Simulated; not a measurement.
# Molecular dynamics, with input and output: C$_{4}$H$_{8}$Si (part 1 of 4)

C$_{4}$H$_{8}$Si, computed with RKS PBE-D4/STO-3G.

It belongs to a series of runs on one base structure; here: dynamics from the last frame of an earlier run. Figures and captions count atoms from 1; the log counts them from 0 in places.

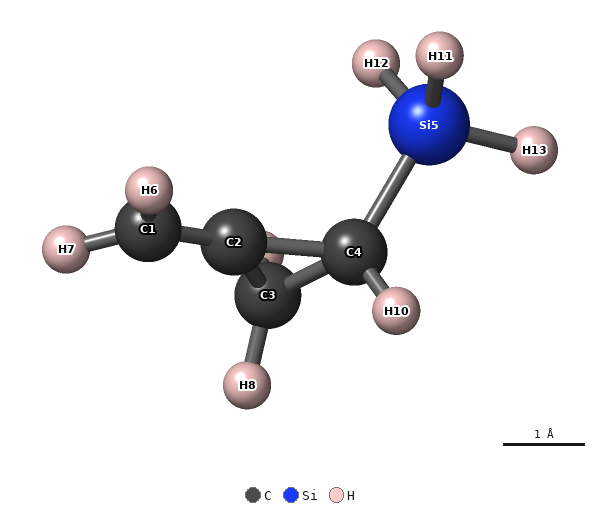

**Figure 1.** The starting structure (ball-and-stick view, seen at a tilt; atoms are numbered from 1 in the order of the input).

## The input
```yaml
crystal:
  periodic: [false, false, false]
  atoms:
    - { symbol: C, position_ang: [-1.381368, 1.749549, -0.329197] }
    - { symbol: C, position_ang: [-0.445453, 0.869361, 0.09763] }
    - { symbol: C, position_ang: [0.305458, 0.435546, 1.325844] }
    - { symbol: C, position_ang: [0.799855, -0.003145, -0.086437] }
    - { symbol: Si, position_ang: [0.527995, -1.75895, -0.702806] }
    - { symbol: H, position_ang: [-1.673947, 1.918631, -1.357439] }
    - { symbol: H, position_ang: [-2.013413, 2.325988, 0.357588] }
    - { symbol: H, position_ang: [0.808602, 1.331671, 1.841095] }
    - { symbol: H, position_ang: [-0.093712, -0.383241, 2.051006] }
    - { symbol: H, position_ang: [1.667929, 0.523437, -0.511024] }
    - { symbol: H, position_ang: [0.086291, -1.798003, -2.115826] }
    - { symbol: H, position_ang: [-0.464708, -2.454168, 0.130691] }
    - { symbol: H, position_ang: [1.745498, -2.571259, -0.453168] }
basis:
  gaussian: { orbitals: STO-3G }
hamiltonian:
  xc: pbe
  dispersion: d4
md:
  timestep: 0.25
  n_steps: 400
  ensemble: nvt_langevin
  temperature: 400.0
  initial_velocities: maxwell_boltzmann
  seed: 24277
  friction: 0.01
scf:
  lower_state_search: "off"
```

Launch command:
```bash
dft run input.yaml --threads 1 --pin off --max-ram 2048MiB --backend cpu --events-out ev --progress --plain --runs-dir out
```

## Log
```
Engine: dft, aarch64-unknown-linux-gnu
Functional definition: PBE
  parameter kappa = 0.804
  parameter beta = 0.06672455060314922
  exchange = pbe_x(kappa = kappa, mu = beta*pi^2/3)
  correlation = pbe_c(beta = beta)
these checks for a lower state are left out or cut short: stability, starts, cluster_reference, orbital_swaps, neighbouring_geometries, increment
533 factors; integrals over basis functions are off by at most 1.4e-5 eV
mean field evaluation 1: about -12000.0663 eV, gradient 1.8e1 eV
mean field evaluation 2: about -11999.4096 eV, gradient 2.2e1 eV
mean field evaluation 4: about -12001.0807 eV, gradient 6.5e-1 eV
mean field evaluation 8: about -12000.8995 eV, gradient 1.4e-2 eV
mean field -12000.89947684 eV, -441.0249212722 hartree, gradient 4.7e-6 eV, S^2 0.000000; 0 other end points of the search recorded, 0 dependent functions left out
the calculation of the forces begins
reference -12000.89950382 eV, -441.0249222636 hartree; 23, 23 occupied and 14, 14 virtual orbitals, 533 factors
md step     0: t =     0.00 fs  T =   369.2 K  F+E_penalty+E_count = -12001.16936013 eV  E_kin = 0.620448 eV  (13 SCF iters)
these checks for a lower state are left out or cut short: stability, starts, cluster_reference, orbital_swaps, neighbouring_geometries, increment
533 factors; integrals over basis functions are off by at most 1.4e-5 eV
mean field evaluation 16: about -12001.0772 eV, gradient 4.4e-1 eV
mean field -12000.89585498 eV, -441.0247881711 hartree, gradient 1.6e-6 eV, S^2 0.000000; 0 other end points of the search recorded, 0 dependent functions left out
the calculation of the forces begins
reference -12000.89588197 eV, -441.0247891629 hartree; 23, 23 occupied and 14, 14 virtual orbitals, 533 factors
md step     1: t =     0.25 fs  T =   367.1 K  F+E_penalty+E_count = -12001.16575779 eV  E_kin = 0.616929 eV  (20 SCF iters)
[... from here on the SCF iterations and repeated set-up lines of each step are left out, up to the last step ...]
md step     2: t =     0.50 fs  T =   374.4 K  F+E_penalty+E_count = -12001.15873487 eV  E_kin = 0.629131 eV  (20 SCF iters)
md step     3: t =     0.75 fs  T =   366.2 K  F+E_penalty+E_count = -12001.14875062 eV  E_kin = 0.615394 eV  (20 SCF iters)
md step     4: t =     1.00 fs  T =   343.4 K  F+E_penalty+E_count = -12001.13631367 eV  E_kin = 0.576977 eV  (20 SCF iters)
md step     5: t =     1.25 fs  T =   352.7 K  F+E_penalty+E_count = -12001.12327359 eV  E_kin = 0.592728 eV  (20 SCF iters)
md step     6: t =     1.50 fs  T =   360.1 K  F+E_penalty+E_count = -12001.11266511 eV  E_kin = 0.605109 eV  (20 SCF iters)
md step     7: t =     1.75 fs  T =   362.2 K  F+E_penalty+E_count = -12001.10433698 eV  E_kin = 0.608647 eV  (20 SCF iters)
md step     8: t =     2.00 fs  T =   363.7 K  F+E_penalty+E_count = -12001.09698324 eV  E_kin = 0.611079 eV  (20 SCF iters)
md step     9: t =     2.25 fs  T =   367.3 K  F+E_penalty+E_count = -12001.09010891 eV  E_kin = 0.617215 eV  (20 SCF iters)
md step    10: t =     2.50 fs  T =   356.5 K  F+E_penalty+E_count = -12001.08423797 eV  E_kin = 0.599040 eV  (20 SCF iters)
md step    11: t =     2.75 fs  T =   375.9 K  F+E_penalty+E_count = -12001.07862794 eV  E_kin = 0.631670 eV  (20 SCF iters)
md step    12: t =     3.00 fs  T =   373.6 K  F+E_penalty+E_count = -12001.07069042 eV  E_kin = 0.627747 eV  (20 SCF iters)
md step    13: t =     3.25 fs  T =   362.1 K  F+E_penalty+E_count = -12001.06080604 eV  E_kin = 0.608515 eV  (20 SCF iters)
md step    14: t =     3.50 fs  T =   347.2 K  F+E_penalty+E_count = -12001.05085828 eV  E_kin = 0.583394 eV  (13 SCF iters)
md step    15: t =     3.75 fs  T =   341.9 K  F+E_penalty+E_count = -12001.04208528 eV  E_kin = 0.574440 eV  (13 SCF iters)
md step    16: t =     4.00 fs  T =   335.7 K  F+E_penalty+E_count = -12001.03670930 eV  E_kin = 0.564095 eV  (13 SCF iters)
md step    17: t =     4.25 fs  T =   338.4 K  F+E_penalty+E_count = -12001.03696992 eV  E_kin = 0.568568 eV  (13 SCF iters)
md step    18: t =     4.50 fs  T =   337.6 K  F+E_penalty+E_count = -12001.04208060 eV  E_kin = 0.567333 eV  (13 SCF iters)
md step    19: t =     4.75 fs  T =   351.9 K  F+E_penalty+E_count = -12001.05085408 eV  E_kin = 0.591254 eV  (13 SCF iters)
md step    20: t =     5.00 fs  T =   357.5 K  F+E_penalty+E_count = -12001.06337257 eV  E_kin = 0.600721 eV  (12 SCF iters)
md step    21: t =     5.25 fs  T =   365.4 K  F+E_penalty+E_count = -12001.07861843 eV  E_kin = 0.614079 eV  (12 SCF iters)
md step    22: t =     5.50 fs  T =   368.2 K  F+E_penalty+E_count = -12001.09625901 eV  E_kin = 0.618725 eV  (13 SCF iters)
md step    23: t =     5.75 fs  T =   386.0 K  F+E_penalty+E_count = -12001.11586332 eV  E_kin = 0.648642 eV  (13 SCF iters)
md step    24: t =     6.00 fs  T =   398.5 K  F+E_penalty+E_count = -12001.13534885 eV  E_kin = 0.669698 eV  (13 SCF iters)
md step    25: t =     6.25 fs  T =   403.5 K  F+E_penalty+E_count = -12001.15255937 eV  E_kin = 0.677979 eV  (13 SCF iters)
md step    26: t =     6.50 fs  T =   415.1 K  F+E_penalty+E_count = -12001.16562196 eV  E_kin = 0.697519 eV  (20 SCF iters)
md step    27: t =     6.75 fs  T =   424.2 K  F+E_penalty+E_count = -12001.17210326 eV  E_kin = 0.712796 eV  (19 SCF iters)
md step    28: t =     7.00 fs  T =   422.1 K  F+E_penalty+E_count = -12001.17088266 eV  E_kin = 0.709365 eV  (19 SCF iters)
md step    29: t =     7.25 fs  T =   429.6 K  F+E_penalty+E_count = -12001.16339462 eV  E_kin = 0.721871 eV  (19 SCF iters)
md step    30: t =     7.50 fs  T =   407.8 K  F+E_penalty+E_count = -12001.15014414 eV  E_kin = 0.685252 eV  (13 SCF iters)
md step    31: t =     7.75 fs  T =   393.5 K  F+E_penalty+E_count = -12001.13151650 eV  E_kin = 0.661212 eV  (13 SCF iters)
md step    32: t =     8.00 fs  T =   380.4 K  F+E_penalty+E_count = -12001.10871731 eV  E_kin = 0.639144 eV  (13 SCF iters)
md step    33: t =     8.25 fs  T =   368.0 K  F+E_penalty+E_count = -12001.08430412 eV  E_kin = 0.618304 eV  (13 SCF iters)
md step    34: t =     8.50 fs  T =   367.0 K  F+E_penalty+E_count = -12001.06114995 eV  E_kin = 0.616627 eV  (13 SCF iters)
md step    35: t =     8.75 fs  T =   347.9 K  F+E_penalty+E_count = -12001.04091905 eV  E_kin = 0.584590 eV  (13 SCF iters)
md step    36: t =     9.00 fs  T =   329.1 K  F+E_penalty+E_count = -12001.02501735 eV  E_kin = 0.552953 eV  (13 SCF iters)
md step    37: t =     9.25 fs  T =   314.3 K  F+E_penalty+E_count = -12001.01544662 eV  E_kin = 0.528209 eV  (13 SCF iters)
md step    38: t =     9.50 fs  T =   314.5 K  F+E_penalty+E_count = -12001.01379862 eV  E_kin = 0.528415 eV  (13 SCF iters)
md step    39: t =     9.75 fs  T =   315.0 K  F+E_penalty+E_count = -12001.01872541 eV  E_kin = 0.529334 eV  (13 SCF iters)
md step    40: t =    10.00 fs  T =   324.3 K  F+E_penalty+E_count = -12001.02910655 eV  E_kin = 0.544890 eV  (13 SCF iters)
md step    41: t =    10.25 fs  T =   329.9 K  F+E_penalty+E_count = -12001.04541186 eV  E_kin = 0.554437 eV  (13 SCF iters)
md step    42: t =    10.50 fs  T =   328.7 K  F+E_penalty+E_count = -12001.06682637 eV  E_kin = 0.552267 eV  (13 SCF iters)
md step    43: t =    10.75 fs  T =   343.9 K  F+E_penalty+E_count = -12001.09104330 eV  E_kin = 0.577922 eV  (12 SCF iters)
md step    44: t =    11.00 fs  T =   357.8 K  F+E_penalty+E_count = -12001.11655415 eV  E_kin = 0.601290 eV  (14 SCF iters)
md step    45: t =    11.25 fs  T =   366.3 K  F+E_penalty+E_count = -12001.14157787 eV  E_kin = 0.615453 eV  (14 SCF iters)
md step    46: t =    11.50 fs  T =   378.5 K  F+E_penalty+E_count = -12001.16527515 eV  E_kin = 0.635941 eV  (20 SCF iters)
md step    47: t =    11.75 fs  T =   388.9 K  F+E_penalty+E_count = -12001.18662048 eV  E_kin = 0.653454 eV  (20 SCF iters)
md step    48: t =    12.00 fs  T =   411.4 K  F+E_penalty+E_count = -12001.20297046 eV  E_kin = 0.691358 eV  (20 SCF iters)
md step    49: t =    12.25 fs  T =   427.1 K  F+E_penalty+E_count = -12001.21377789 eV  E_kin = 0.717621 eV  (20 SCF iters)
md step    50: t =    12.50 fs  T =   438.9 K  F+E_penalty+E_count = -12001.21943026 eV  E_kin = 0.737496 eV  (20 SCF iters)
md step    51: t =    12.75 fs  T =   439.9 K  F+E_penalty+E_count = -12001.22061707 eV  E_kin = 0.739161 eV  (20 SCF iters)
md step    52: t =    13.00 fs  T =   426.9 K  F+E_penalty+E_count = -12001.21806858 eV  E_kin = 0.717396 eV  (20 SCF iters)
md step    53: t =    13.25 fs  T =   428.1 K  F+E_penalty+E_count = -12001.21050234 eV  E_kin = 0.719318 eV  (20 SCF iters)
md step    54: t =    13.50 fs  T =   429.9 K  F+E_penalty+E_count = -12001.19769280 eV  E_kin = 0.722358 eV  (20 SCF iters)
md step    55: t =    13.75 fs  T =   419.7 K  F+E_penalty+E_count = -12001.18028435 eV  E_kin = 0.705210 eV  (20 SCF iters)
md step    56: t =    14.00 fs  T =   391.6 K  F+E_penalty+E_count = -12001.15934472 eV  E_kin = 0.658025 eV  (13 SCF iters)
md step    57: t =    14.25 fs  T =   365.6 K  F+E_penalty+E_count = -12001.13600877 eV  E_kin = 0.614277 eV  (13 SCF iters)
md step    58: t =    14.50 fs  T =   361.8 K  F+E_penalty+E_count = -12001.11162416 eV  E_kin = 0.608008 eV  (13 SCF iters)
md step    59: t =    14.75 fs  T =   353.3 K  F+E_penalty+E_count = -12001.08709805 eV  E_kin = 0.593718 eV  (13 SCF iters)
md step    60: t =    15.00 fs  T =   349.4 K  F+E_penalty+E_count = -12001.06348152 eV  E_kin = 0.587050 eV  (13 SCF iters)
md step    61: t =    15.25 fs  T =   330.5 K  F+E_penalty+E_count = -12001.04233640 eV  E_kin = 0.555317 eV  (13 SCF iters)
md step    62: t =    15.50 fs  T =   322.7 K  F+E_penalty+E_count = -12001.02339453 eV  E_kin = 0.542331 eV  (13 SCF iters)
md step    63: t =    15.75 fs  T =   310.8 K  F+E_penalty+E_count = -12001.00776236 eV  E_kin = 0.522185 eV  (13 SCF iters)
md step    64: t =    16.00 fs  T =   314.8 K  F+E_penalty+E_count = -12000.99704303 eV  E_kin = 0.528975 eV  (13 SCF iters)
md step    65: t =    16.25 fs  T =   303.5 K  F+E_penalty+E_count = -12000.99051950 eV  E_kin = 0.510001 eV  (13 SCF iters)
md step    66: t =    16.50 fs  T =   292.0 K  F+E_penalty+E_count = -12000.98850078 eV  E_kin = 0.490595 eV  (13 SCF iters)
md step    67: t =    16.75 fs  T =   308.3 K  F+E_penalty+E_count = -12000.99048429 eV  E_kin = 0.518112 eV  (13 SCF iters)
md step    68: t =    17.00 fs  T =   314.7 K  F+E_penalty+E_count = -12000.99462680 eV  E_kin = 0.528739 eV  (13 SCF iters)
md step    69: t =    17.25 fs  T =   315.7 K  F+E_penalty+E_count = -12000.99987481 eV  E_kin = 0.530525 eV  (13 SCF iters)
md step    70: t =    17.50 fs  T =   312.5 K  F+E_penalty+E_count = -12001.00674746 eV  E_kin = 0.525121 eV  (13 SCF iters)
md step    71: t =    17.75 fs  T =   316.0 K  F+E_penalty+E_count = -12001.01503989 eV  E_kin = 0.530969 eV  (13 SCF iters)
md step    72: t =    18.00 fs  T =   326.5 K  F+E_penalty+E_count = -12001.02331676 eV  E_kin = 0.548602 eV  (13 SCF iters)
md step    73: t =    18.25 fs  T =   334.8 K  F+E_penalty+E_count = -12001.03042836 eV  E_kin = 0.562658 eV  (13 SCF iters)
md step    74: t =    18.50 fs  T =   336.6 K  F+E_penalty+E_count = -12001.03642338 eV  E_kin = 0.565636 eV  (13 SCF iters)
md step    75: t =    18.75 fs  T =   344.3 K  F+E_penalty+E_count = -12001.04216089 eV  E_kin = 0.578479 eV  (13 SCF iters)
md step    76: t =    19.00 fs  T =   340.1 K  F+E_penalty+E_count = -12001.04737284 eV  E_kin = 0.571495 eV  (13 SCF iters)
md step    77: t =    19.25 fs  T =   331.5 K  F+E_penalty+E_count = -12001.05160994 eV  E_kin = 0.557101 eV  (13 SCF iters)
md step    78: t =    19.50 fs  T =   337.2 K  F+E_penalty+E_count = -12001.05323948 eV  E_kin = 0.566653 eV  (13 SCF iters)
md step    79: t =    19.75 fs  T =   332.7 K  F+E_penalty+E_count = -12001.05042520 eV  E_kin = 0.559008 eV  (13 SCF iters)
md step    80: t =    20.00 fs  T =   317.6 K  F+E_penalty+E_count = -12001.04438888 eV  E_kin = 0.533612 eV  (13 SCF iters)
md step    81: t =    20.25 fs  T =   307.8 K  F+E_penalty+E_count = -12001.03723715 eV  E_kin = 0.517207 eV  (13 SCF iters)
md step    82: t =    20.50 fs  T =   314.6 K  F+E_penalty+E_count = -12001.02930207 eV  E_kin = 0.528575 eV  (13 SCF iters)
md step    83: t =    20.75 fs  T =   295.5 K  F+E_penalty+E_count = -12001.02085341 eV  E_kin = 0.496605 eV  (13 SCF iters)
md step    84: t =    21.00 fs  T =   288.5 K  F+E_penalty+E_count = -12001.01334176 eV  E_kin = 0.484747 eV  (13 SCF iters)
md step    85: t =    21.25 fs  T =   283.7 K  F+E_penalty+E_count = -12001.00803631 eV  E_kin = 0.476651 eV  (13 SCF iters)
md step    86: t =    21.50 fs  T =   288.5 K  F+E_penalty+E_count = -12001.00698073 eV  E_kin = 0.484814 eV  (13 SCF iters)
md step    87: t =    21.75 fs  T =   289.6 K  F+E_penalty+E_count = -12001.00996968 eV  E_kin = 0.486621 eV  (13 SCF iters)
md step    88: t =    22.00 fs  T =   299.3 K  F+E_penalty+E_count = -12001.01650298 eV  E_kin = 0.502953 eV  (13 SCF iters)
md step    89: t =    22.25 fs  T =   306.3 K  F+E_penalty+E_count = -12001.02603981 eV  E_kin = 0.514762 eV  (13 SCF iters)
md step    90: t =    22.50 fs  T =   325.1 K  F+E_penalty+E_count = -12001.03829965 eV  E_kin = 0.546361 eV  (13 SCF iters)
md step    91: t =    22.75 fs  T =   326.7 K  F+E_penalty+E_count = -12001.05162561 eV  E_kin = 0.548951 eV  (13 SCF iters)
md step    92: t =    23.00 fs  T =   327.8 K  F+E_penalty+E_count = -12001.06299516 eV  E_kin = 0.550859 eV  (13 SCF iters)
md step    93: t =    23.25 fs  T =   321.0 K  F+E_penalty+E_count = -12001.07259901 eV  E_kin = 0.539422 eV  (13 SCF iters)
md step    94: t =    23.50 fs  T =   332.1 K  F+E_penalty+E_count = -12001.08076593 eV  E_kin = 0.558127 eV  (13 SCF iters)
md step    95: t =    23.75 fs  T =   347.7 K  F+E_penalty+E_count = -12001.08778513 eV  E_kin = 0.584323 eV  (13 SCF iters)
md step    96: t =    24.00 fs  T =   365.9 K  F+E_penalty+E_count = -12001.09385498 eV  E_kin = 0.614788 eV  (13 SCF iters)
md step    97: t =    24.25 fs  T =   378.2 K  F+E_penalty+E_count = -12001.09871165 eV  E_kin = 0.635596 eV  (13 SCF iters)
md step    98: t =    24.50 fs  T =   384.2 K  F+E_penalty+E_count = -12001.10243092 eV  E_kin = 0.645626 eV  (13 SCF iters)
md step    99: t =    24.75 fs  T =   381.0 K  F+E_penalty+E_count = -12001.10509565 eV  E_kin = 0.640171 eV  (13 SCF iters)
md step   100: t =    25.00 fs  T =   366.3 K  F+E_penalty+E_count = -12001.10704387 eV  E_kin = 0.615454 eV  (13 SCF iters)
md step   101: t =    25.25 fs  T =   366.0 K  F+E_penalty+E_count = -12001.10910968 eV  E_kin = 0.614954 eV  (13 SCF iters)
md step   102: t =    25.50 fs  T =   363.1 K  F+E_penalty+E_count = -12001.11121605 eV  E_kin = 0.610108 eV  (13 SCF iters)
md step   103: t =    25.75 fs  T =   384.3 K  F+E_penalty+E_count = -12001.11228463 eV  E_kin = 0.645728 eV  (13 SCF iters)
md step   104: t =    26.00 fs  T =   373.9 K  F+E_penalty+E_count = -12001.11216542 eV  E_kin = 0.628305 eV  (13 SCF iters)
md step   105: t =    26.25 fs  T =   392.0 K  F+E_penalty+E_count = -12001.11089486 eV  E_kin = 0.658725 eV  (13 SCF iters)
md step   106: t =    26.50 fs  T =   388.0 K  F+E_penalty+E_count = -12001.10837287 eV  E_kin = 0.652026 eV  (13 SCF iters)
md step   107: t =    26.75 fs  T =   382.3 K  F+E_penalty+E_count = -12001.10326012 eV  E_kin = 0.642330 eV  (13 SCF iters)
md step   108: t =    27.00 fs  T =   376.9 K  F+E_penalty+E_count = -12001.09498120 eV  E_kin = 0.633336 eV  (13 SCF iters)
md step   109: t =    27.25 fs  T =   353.7 K  F+E_penalty+E_count = -12001.08242865 eV  E_kin = 0.594316 eV  (13 SCF iters)
md step   110: t =    27.50 fs  T =   335.5 K  F+E_penalty+E_count = -12001.06604353 eV  E_kin = 0.563804 eV  (13 SCF iters)
md step   111: t =    27.75 fs  T =   325.2 K  F+E_penalty+E_count = -12001.04755955 eV  E_kin = 0.546503 eV  (13 SCF iters)
md step   112: t =    28.00 fs  T =   303.0 K  F+E_penalty+E_count = -12001.02770782 eV  E_kin = 0.509103 eV  (13 SCF iters)
md step   113: t =    28.25 fs  T =   298.8 K  F+E_penalty+E_count = -12001.00827624 eV  E_kin = 0.502156 eV  (13 SCF iters)
md step   114: t =    28.50 fs  T =   291.2 K  F+E_penalty+E_count = -12000.98903045 eV  E_kin = 0.489264 eV  (13 SCF iters)
md step   115: t =    28.75 fs  T =   288.3 K  F+E_penalty+E_count = -12000.96953301 eV  E_kin = 0.484514 eV  (13 SCF iters)
md step   116: t =    29.00 fs  T =   275.1 K  F+E_penalty+E_count = -12000.95069363 eV  E_kin = 0.462246 eV  (13 SCF iters)
md step   117: t =    29.25 fs  T =   259.6 K  F+E_penalty+E_count = -12000.93359569 eV  E_kin = 0.436213 eV  (13 SCF iters)
md step   118: t =    29.50 fs  T =   252.4 K  F+E_penalty+E_count = -12000.91892522 eV  E_kin = 0.424093 eV  (13 SCF iters)
md step   119: t =    29.75 fs  T =   250.1 K  F+E_penalty+E_count = -12000.90648812 eV  E_kin = 0.420279 eV  (13 SCF iters)
md step   120: t =    30.00 fs  T =   252.7 K  F+E_penalty+E_count = -12000.89682975 eV  E_kin = 0.424688 eV  (13 SCF iters)
md step   121: t =    30.25 fs  T =   256.5 K  F+E_penalty+E_count = -12000.89144896 eV  E_kin = 0.430963 eV  (13 SCF iters)
md step   122: t =    30.50 fs  T =   265.1 K  F+E_penalty+E_count = -12000.89041911 eV  E_kin = 0.445407 eV  (13 SCF iters)
md step   123: t =    30.75 fs  T =   284.1 K  F+E_penalty+E_count = -12000.89435482 eV  E_kin = 0.477447 eV  (13 SCF iters)
md step   124: t =    31.00 fs  T =   279.0 K  F+E_penalty+E_count = -12000.90310991 eV  E_kin = 0.468784 eV  (13 SCF iters)
md step   125: t =    31.25 fs  T =   292.5 K  F+E_penalty+E_count = -12000.91802448 eV  E_kin = 0.491491 eV  (13 SCF iters)
md step   126: t =    31.50 fs  T =   303.6 K  F+E_penalty+E_count = -12000.93895887 eV  E_kin = 0.510127 eV  (13 SCF iters)
md step   127: t =    31.75 fs  T =   325.5 K  F+E_penalty+E_count = -12000.96293191 eV  E_kin = 0.547000 eV  (13 SCF iters)
md step   128: t =    32.00 fs  T =   336.8 K  F+E_penalty+E_count = -12000.98636667 eV  E_kin = 0.566022 eV  (13 SCF iters)
md step   129: t =    32.25 fs  T =   338.9 K  F+E_penalty+E_count = -12001.00678032 eV  E_kin = 0.569513 eV  (20 SCF iters)
md step   130: t =    32.50 fs  T =   352.9 K  F+E_penalty+E_count = -12001.02349475 eV  E_kin = 0.593051 eV  (20 SCF iters)
md step   131: t =    32.75 fs  T =   358.5 K  F+E_penalty+E_count = -12001.03397748 eV  E_kin = 0.602496 eV  (20 SCF iters)
md step   132: t =    33.00 fs  T =   361.4 K  F+E_penalty+E_count = -12001.03669563 eV  E_kin = 0.607267 eV  (20 SCF iters)
md step   133: t =    33.25 fs  T =   351.4 K  F+E_penalty+E_count = -12001.03161931 eV  E_kin = 0.590487 eV  (20 SCF iters)
md step   134: t =    33.50 fs  T =   354.1 K  F+E_penalty+E_count = -12001.01778420 eV  E_kin = 0.595106 eV  (20 SCF iters)
md step   135: t =    33.75 fs  T =   342.5 K  F+E_penalty+E_count = -12000.99579783 eV  E_kin = 0.575569 eV  (20 SCF iters)
md step   136: t =    34.00 fs  T =   325.2 K  F+E_penalty+E_count = -12000.96872601 eV  E_kin = 0.546416 eV  (13 SCF iters)
md step   137: t =    34.25 fs  T =   313.3 K  F+E_penalty+E_count = -12000.93982732 eV  E_kin = 0.526431 eV  (13 SCF iters)
md step   138: t =    34.50 fs  T =   298.2 K  F+E_penalty+E_count = -12000.91259583 eV  E_kin = 0.501154 eV  (13 SCF iters)
md step   139: t =    34.75 fs  T =   291.4 K  F+E_penalty+E_count = -12000.88914626 eV  E_kin = 0.489688 eV  (13 SCF iters)
md step   140: t =    35.00 fs  T =   292.4 K  F+E_penalty+E_count = -12000.87138663 eV  E_kin = 0.491264 eV  (13 SCF iters)
md step   141: t =    35.25 fs  T =   289.1 K  F+E_penalty+E_count = -12000.86106572 eV  E_kin = 0.485738 eV  (13 SCF iters)
md step   142: t =    35.50 fs  T =   305.9 K  F+E_penalty+E_count = -12000.85862879 eV  E_kin = 0.514004 eV  (13 SCF iters)
md step   143: t =    35.75 fs  T =   305.9 K  F+E_penalty+E_count = -12000.86321964 eV  E_kin = 0.514028 eV  (13 SCF iters)
md step   144: t =    36.00 fs  T =   296.9 K  F+E_penalty+E_count = -12000.87376798 eV  E_kin = 0.498971 eV  (13 SCF iters)
md step   145: t =    36.25 fs  T =   309.9 K  F+E_penalty+E_count = -12000.89025378 eV  E_kin = 0.520671 eV  (13 SCF iters)
```

Timing: the PBE-D4/STO-3G dynamics run behind this (13 atoms in its input) took 9.3 min of wall time on one thread of Arm Neoverse V2, with a peak memory of 0.083 GiB. The host was shared, so the time is rough. The program was a development build.
